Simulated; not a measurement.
**PtSe2/PtSe2 (commensurate twisted bilayer): band gap by G0W0 on PBE**

Wanted: the fundamental gap of PtSe2/PtSe2 (commensurate twisted bilayer) with a many-body correction, and what it costs.

Program: an electronic-structure code. Level of theory: PBE, then G0W0 on it, plane waves, PAW. Results are calculated unless marked as measured.

### 1. Starting point

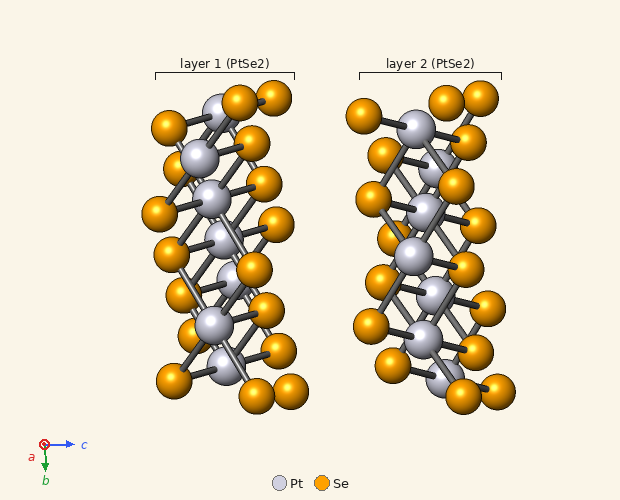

The starting structure, seen from the side, with the c axis across the page (platinum light grey, selenium orange). Bonds to atoms that aren't drawn are left out. Some periodic images of atoms are drawn too.

The cell holds 42 atoms: 14 Pt and 28 Se. Its edges and angles: a = 9.895 Å, b = 9.895 Å, c = 44.500 Å, α = 90.0°, β = 90.0°, γ = 120.0°. It derives from Pt1Se2. Regions: layer 1 (PtSe2), 21 atoms (7 Pt and 14 Se); layer 2 (PtSe2), 21 atoms (7 Pt and 14 Se). Vacuum lies along c.

The start is a generated structure, not a measured one. At the settings of the band run the largest force is still 0.10 eV/Å. Spin-orbit coupling is left out unless a step names it. The Coulomb interaction is cut off across the vacuum.

### 2. Relaxation

Gaps follow bond lengths, so the structure is brought to rest first.

This step: DFT, PBE-D3(BJ), plane waves, PAW; PAW set soft_1.

File input.yaml:

```yaml
crystal:
  lattice:
    - [9.8951099034, 0.0, 0.0]
    - [-4.9475549517, 8.5694165496, 0.0]
    - [0.0, 0.0, 44.5]
  atoms:
    - { symbol: Pt, position: [0.380952381, 0.4761904762, 0.4323595506] }
    - { symbol: Pt, position: [0.5238095238, 0.9047619048, 0.4323595506] }
    - { symbol: Pt, position: [0.6666666667, 0.3333333333, 0.4323595506] }
    - { symbol: Pt, position: [0.8095238095, 0.7619047619, 0.4323595506] }
    - { symbol: Pt, position: [0.9523809524, 0.1904761905, 0.4323595506] }
    - { symbol: Pt, position: [0.0952380952, 0.619047619, 0.4323595506] }
    - { symbol: Pt, position: [0.2380952381, 0.0476190476, 0.4323595506] }
    - { symbol: Se, position: [0.5714285714, 0.7142857143, 0.4617977528] }
    - { symbol: Se, position: [0.7142857143, 0.1428571429, 0.4617977528] }
    - { symbol: Se, position: [0.8571428571, 0.5714285714, 0.4617977528] }
    - { symbol: Se, position: [0.0, 0.0, 0.4617977528] }
    - { symbol: Se, position: [0.1428571429, 0.4285714286, 0.4617977528] }
    - { symbol: Se, position: [0.2857142857, 0.8571428571, 0.4617977528] }
    - { symbol: Se, position: [0.4285714286, 0.2857142857, 0.4617977528] }
    - { symbol: Se, position: [0.619047619, 0.5238095238, 0.4029213483] }
    - { symbol: Se, position: [0.7619047619, 0.9523809524, 0.4029213483] }
    - { symbol: Se, position: [0.9047619048, 0.380952381, 0.4029213483] }
    - { symbol: Se, position: [0.0476190476, 0.8095238095, 0.4029213483] }
    - { symbol: Se, position: [0.1904761905, 0.2380952381, 0.4029213483] }
    - { symbol: Se, position: [0.3333333333, 0.6666666667, 0.4029213483] }
    - { symbol: Se, position: [0.4761904762, 0.0952380952, 0.4029213483] }
    - { symbol: Pt, position: [0.3333333333, 0.6666666667, 0.5676404494] }
    - { symbol: Pt, position: [0.619047619, 0.0952380952, 0.5676404494] }
    - { symbol: Pt, position: [0.9047619048, 0.5238095238, 0.5676404494] }
    - { symbol: Pt, position: [0.1904761905, 0.9523809524, 0.5676404494] }
    - { symbol: Pt, position: [0.4761904762, 0.380952381, 0.5676404494] }
    - { symbol: Pt, position: [0.7619047619, 0.8095238095, 0.5676404494] }
    - { symbol: Pt, position: [0.0476190476, 0.2380952381, 0.5676404494] }
    - { symbol: Se, position: [0.5714285714, 0.8571428571, 0.5970786517] }
    - { symbol: Se, position: [0.8571428571, 0.2857142857, 0.5970786517] }
    - { symbol: Se, position: [0.1428571429, 0.7142857143, 0.5970786517] }
    - { symbol: Se, position: [0.4285714286, 0.1428571429, 0.5970786517] }
    - { symbol: Se, position: [0.7142857143, 0.5714285714, 0.5970786517] }
    - { symbol: Se, position: [0.0, 0.0, 0.5970786517] }
    - { symbol: Se, position: [0.2857142857, 0.4285714286, 0.5970786517] }
    - { symbol: Se, position: [0.5238095238, 0.619047619, 0.5382022472] }
    - { symbol: Se, position: [0.8095238095, 0.0476190476, 0.5382022472] }
    - { symbol: Se, position: [0.0952380952, 0.4761904762, 0.5382022472] }
    - { symbol: Se, position: [0.380952381, 0.9047619048, 0.5382022472] }
    - { symbol: Se, position: [0.6666666667, 0.3333333333, 0.5382022472] }
    - { symbol: Se, position: [0.9523809524, 0.7619047619, 0.5382022472] }
    - { symbol: Se, position: [0.2380952381, 0.1904761905, 0.5382022472] }
  periodic: [true, true, false]
kpoints:
  mp_grid: { grid: [3, 3, 1] }
hamiltonian:
  xc: pbe
  dispersion: d3bj
  pseudopotentials: { kind: paw, paw: { folder: soft_1 } }
scf:
  occupations: { method: fermi_dirac, width: 0.02 }
relax:
  f_tol: 0.02
  max_steps: 100
```

On the command line:

```console
dft run input.yaml --threads 32 --pin off --max-ram 82944MiB --backend cuda --events-out ev --progress --plain --runs-dir out --devices 1 --max-vram 78GiB
```

Numbers of over 12 decimals in the logs are rounded to 6 here.

Output:

```text
The last accepted step is kept in <dir> (removed where the run ends without a failure and the disk answers)
GPUs: using 1 of 1 available (devices: 1).
Engine: dft, aarch64-unknown-linux-gnu
Pseudopotentials: kind: paw
Pseudopotential: Pt, paw, valence charge 18, recommended cutoff 420 eV (normal), soft_1/Pt.paw
Pseudopotential: Se, paw, valence charge 16, recommended cutoff 420 eV (normal), soft_1/Se.paw
Functional definition: PBE
  parameter kappa = 0.804
  parameter beta = 0.066725
  exchange = pbe_x(kappa = kappa, mu = beta*pi^2/3)
  correlation = pbe_c(beta = beta)
[...]
Crystal: 42 atoms, lattice volume = 3773.392 Å³
Basis set: ecut = 420 eV, 73901 PW (Γ), exchange–correlation on 144×144×600 points (8 copies of the dense FFT grid, shifted against one another)
Bands: 420, of which v1, the nominal top of the filled ones, is band 350 counted from 1 (349 counted from 0)
Symmetry: 3 space group operations
Space group: P3 (ITA 143), of the structure as read, at distance tolerance 1.6e-4 Å
k-points: 3 of 9 (time reversal used)
Non-local potential: Pt, projectors of the file, l = 0: 3, l = 1: 2, l = 2: 2, l = 3: 1
Non-local potential: Se, projectors of the file, l = 0: 2, l = 1: 2, l = 2: 3, l = 3: 1
PAW form: soft (Blöchl's): semilocal exchange-correlation on the pseudo side does not see the compensation charge
PAW one-centre angular grid: Pt, 590 points (default); XC on 64 Gauss nodes
PAW one-centre angular grid: Se, 590 points (default); XC on 64 Gauss nodes
Initial density: superposition of atomic densities (neutral atoms: chi_scale 0, normalization atom)
Initial wavefunctions: pseudopotential atomic-orbital guess
[...]
Functional: x = pbe(κ = 0.804, μ = 0.219515), c = pbe(β = 0.066725)
SCF iter   1: F=—  HF=-328522.537742 eV  |F-HF|=—  |Δ(HF+E_count)|=         —  Δρ=3.89e-2  dr2=6.32e1  ethr=3.10e-3  ⟨swp⟩=10.0  Hψ=5838  notcnv=0  defer=87
preconditioner: auto → Resta (q_TF=auto, 2.060 Å⁻¹)  ε∞=2.3  [insulator: Δε(μ)=1.293 eV  Ē_g=9.288 eV  σ=0.020 eV  W_gap=1.00  n_scr=562 (ndim 8)  ℏωp=10.6 eV  f_vac=0.727  D(μ)=0.00/eV (n_scr^D=0)  ε∞_Penn≈2.3  vacuum switching on, ρ_ref=6.3e-3 e/Å³]
SCF iter   2: F=—  HF=-328518.197972 eV  |F-HF|=—  |Δ(HF+E_count)|=    4.34e0  Δρ=2.23e-2  dr2=3.72e1  ethr=3.10e-3  ⟨swp⟩=4.0  Hψ=2946  notcnv=0  defer=189
[...]
SCF iter  12: F=-328511.226482 eV  HF=-328511.226483 eV  |F-HF|=2.13e-7  |Δ(HF+E_count)|=   4.53e-6  Δρ=4.42e-6  dr2=1.27e-6  ethr=1.43e-9  ⟨swp⟩=4.0  Hψ=3796  notcnv=0
SCF 1 converged in 12 iterations: F = -328511.226482 eV  dr2 = 1.27e-6
  greatest PAW one-centre occupation: 1.000 electrons in one spin orbital (limit 2), on the Pt atom at site 2 (counted from 0), in its partial waves of l = 0
relax step   1: F+E_penalty+E_count = -328511.22648239 eV  Δ(F+E_penalty+E_count) = +0.000e0 eV  max|allowed force component| = 8.315e-2 eV/Å  Δτ_max = 0.0000 Å  (12 SCF iters, dr2 threshold 1.00e-5 eV, accepted)
[...]
relax step   2: F+E_penalty+E_count = -328511.38727030 eV  Δ(F+E_penalty+E_count) = -1.608e-1 eV  max|allowed force component| = 1.315e-1 eV/Å  Δτ_max = 0.1945 Å  (13 SCF iters, dr2 threshold 4.32e-7 eV, accepted)
[...]
relax step   3: F+E_penalty+E_count = -328511.38758628 eV  Δ(F+E_penalty+E_count) = -3.160e-4 eV  max|allowed force component| = 1.375e-1 eV/Å  Δτ_max = 0.0684 Å  (10 SCF iters, dr2 threshold 1.08e-6 eV, accepted)
[...]
relax step   4: F+E_penalty+E_count = -328511.39769066 eV  Δ(F+E_penalty+E_count) = -1.010e-2 eV  max|allowed force component| = 2.410e-2 eV/Å  Δτ_max = 0.0253 Å  (8 SCF iters, dr2 threshold 1.89e-5 eV, accepted)
[...]
relax step   5: F+E_penalty+E_count = -328511.39769410 eV  Δ(F+E_penalty+E_count) = -3.441e-6 eV  max|allowed force component| = 2.398e-2 eV/Å  Δτ_max = 0.0000 Å  (6 SCF iters, accepted)
[...]
relax step   6: F+E_penalty+E_count = -328511.39954604 eV  Δ(F+E_penalty+E_count) = -1.852e-3 eV  max|allowed force component| = 2.981e-3 eV/Å  Δτ_max = 0.0113 Å  (9 SCF iters, accepted)
SCF converged after 9 iterations
[...]
atom  25  Pt    -0.00013276     0.00287774     0.00095139
  atom  26  Pt     0.00023595    -0.00103072    -0.00003132
  atom  27  Pt     0.00255858    -0.00132390     0.00095139
  atom  28  Pt    -0.00242582    -0.00155384     0.00095139
  atom  29  Se    -0.00183054     0.00094924     0.00046073
  atom  30  Se    -0.00034464     0.00004753    -0.00081583
  atom  31  Se     0.00009320    -0.00205992     0.00046073
  atom  32  Se     0.00021349     0.00027470    -0.00081583
  atom  33  Se     0.00013115    -0.00032223    -0.00081583
  atom  34  Se     0.00000000     0.00000000    -0.00185269
  atom  35  Se     0.00173734     0.00111068     0.00046073
  atom  36  Se     0.00110329     0.00185465    -0.00061980
  atom  37  Se     0.00034475     0.00134273     0.00047331
  atom  38  Se     0.00105453    -0.00188280    -0.00061980
  atom  39  Se    -0.00215782     0.00002815    -0.00061980
  atom  40  Se    -0.00000000     0.00000000     0.00186731
  atom  41  Se    -0.00133521    -0.00037280     0.00047331
  atom  42  Se     0.00099046    -0.00096993     0.00047331
  max |Σ_I F_I| component: 3.96e-6 eV/Å
--- Relaxed structure (6 steps of the walk, 6 accepted, 0 SCFs on fresh bases) ---
  F+E_penalty+E_count = -328511.39954604 eV   max|allowed force component| = 2.981e-3 eV/Å
  cell:  # Å, volume = 3773.3917 Å³
    - [9.895110, 0.0, 0.0]
    - [-4.947555, 8.569417, 0.0]
    - [0.0, 0.0, 44.5]
  atoms:
    - { symbol: Pt, position: [0.382409, 0.476902, 0.436360] }
    - { symbol: Pt, position: [0.523098, 0.905507, 0.436360] }
    - { symbol: Pt, position: [0.666667, 0.333333, 0.436174] }
    - { symbol: Pt, position: [0.810435, 0.762294, 0.437162] }
    - { symbol: Pt, position: [0.951859, 0.189565, 0.437162] }
    - { symbol: Pt, position: [0.094493, 0.617591, 0.436360] }
    - { symbol: Pt, position: [0.237706, 0.048141, 0.437162] }
    - { symbol: Se, position: [0.571760, 0.716951, 0.465436] }
    - { symbol: Se, position: [0.712201, 0.143714, 0.465927] }
    - { symbol: Se, position: [0.856286, 0.568487, 0.465927] }
    - { symbol: Se, position: [3.0130540702397755e-18, 0, 0.466991] }
    - { symbol: Se, position: [0.145191, 0.428240, 0.465436] }
    - { symbol: Se, position: [0.283049, 0.854809, 0.465436] }
    - { symbol: Se, position: [0.431513, 0.287799, 0.465927] }
    - { symbol: Se, position: [0.621946, 0.526440, 0.406955] }
    - { symbol: Se, position: [0.762515, 0.952203, 0.407653] }
    - { symbol: Se, position: [0.904494, 0.378054, 0.406955] }
    - { symbol: Se, position: [0.047797, 0.810312, 0.407653] }
    - { symbol: Se, position: [0.189688, 0.237485, 0.407653] }
    - { symbol: Se, position: [0.333333, 0.666667, 0.406985] }
    - { symbol: Se, position: [0.473560, 0.095506, 0.406955] }
    - { symbol: Pt, position: [0.333333, 0.666667, 0.563711] }
    - { symbol: Pt, position: [0.620747, 0.096013, 0.563713] }
    - { symbol: Pt, position: [0.903987, 0.524733, 0.563713] }
    - { symbol: Pt, position: [0.190933, 0.952649, 0.562803] }
    - { symbol: Pt, position: [0.475267, 0.379253, 0.563713] }
    - { symbol: Pt, position: [0.761717, 0.809067, 0.562803] }
    - { symbol: Pt, position: [0.047351, 0.238283, 0.562803] }
    - { symbol: Se, position: [0.573395, 0.857053, 0.592762] }
    - { symbol: Se, position: [0.859464, 0.287194, 0.593010] }
    - { symbol: Se, position: [0.142947, 0.716342, 0.592762] }
    - { symbol: Se, position: [0.427729, 0.140536, 0.593010] }
    - { symbol: Se, position: [0.712806, 0.572271, 0.593010] }
    - { symbol: Se, position: [-2.9832066580544572e-18, 0, 0.591872] }
    - { symbol: Se, position: [0.283658, 0.426605, 0.592762] }
    - { symbol: Se, position: [0.521198, 0.614630, 0.534624] }
    - { symbol: Se, position: [0.808804, 0.047351, 0.533576] }
    - { symbol: Se, position: [0.093432, 0.478802, 0.534624] }
    - { symbol: Se, position: [0.385370, 0.906568, 0.534624] }
    - { symbol: Se, position: [0.666667, 0.333333, 0.534323] }
    - { symbol: Se, position: [0.952649, 0.761453, 0.533576] }
    - { symbol: Se, position: [0.238547, 0.191196, 0.533576] }
```

The job ended after 16 s (1 × NVIDIA GB200 (shared by 2 runs) with 32 threads of Arm Neoverse V2, shared host; peak memory 1.8 GiB).

Relaxation path:

```csv
step,energy less that of the first step (eV),largest force component (eV/Å)
1,0.0000,0.0832
2,-0.1608,0.1315
3,-0.1611,0.1375
4,-0.1712,0.0241
5,-0.1712,0.0240
6,-0.1731,0.0030
```

Forces are held to the 3 operations that the run works with; a distortion that breaks them can't arise in this run.

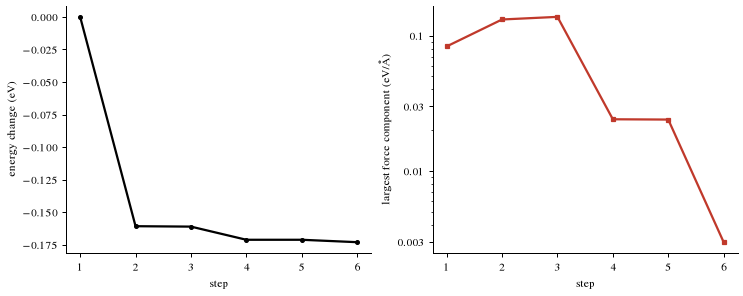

Energy and largest force along the relaxation.

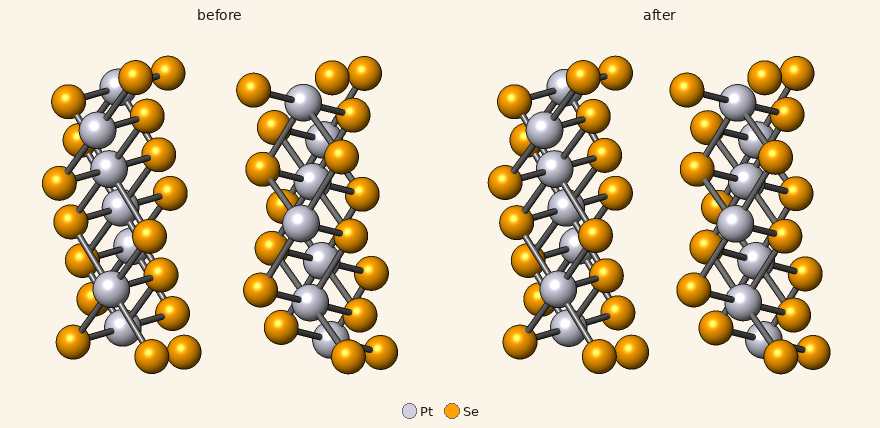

The structure before and after the relaxation, drawn at the same scale. Bonds to atoms that aren't drawn are left out.

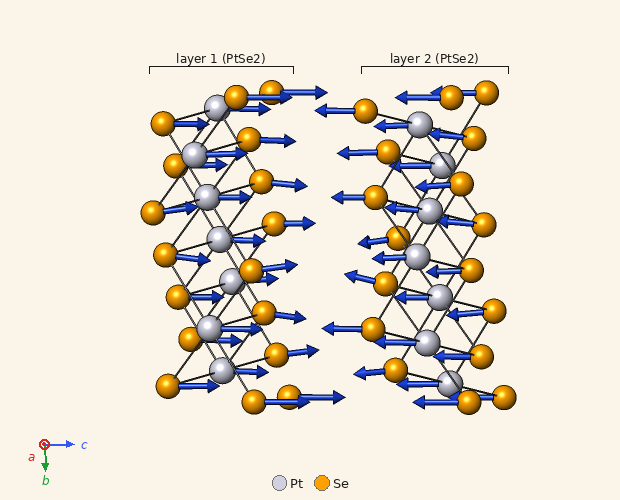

Displacements in the relaxation, exaggerated; the longest in the cell stands for 0.23 Å. Bonds to atoms that aren't drawn are left out. Some periodic images of atoms are drawn too.

The atoms that moved most (Å):

```csv
atom,dx,dy,dz,length
Se34,0.000,0.000,-0.232,0.232
Se11,0.000,0.000,0.231,0.231
Pt28,-0.004,0.002,-0.215,0.215
Pt27,0.000,-0.004,-0.215,0.215
Pt25,0.003,0.002,-0.215,0.215
Pt5,-0.001,-0.008,0.214,0.214
Pt4,0.007,0.003,0.214,0.214
Pt7,-0.006,0.004,0.214,0.214
```

[end of part 1 of 2]

[Paths, hosts, dates, memory and timing lines, banners, echoed tables and standing remarks are left out of the program output.]

[Logs are printed without paths, hosts, clocks, repeated set-up lines and the standing remarks that a program may print on its own settings, such as how far it seeks lower states.]

[Runs of the session that timed out or met a known fault of the program may be left out.]

[Cells called generated may have been cut or substituted from an entry of the Crystallography Open Database or the Materials Project.]

[Hosts, paths, dates, database ids (printed as entryN), source tags and the programs' standing remarks are cut or masked in the printed files.]
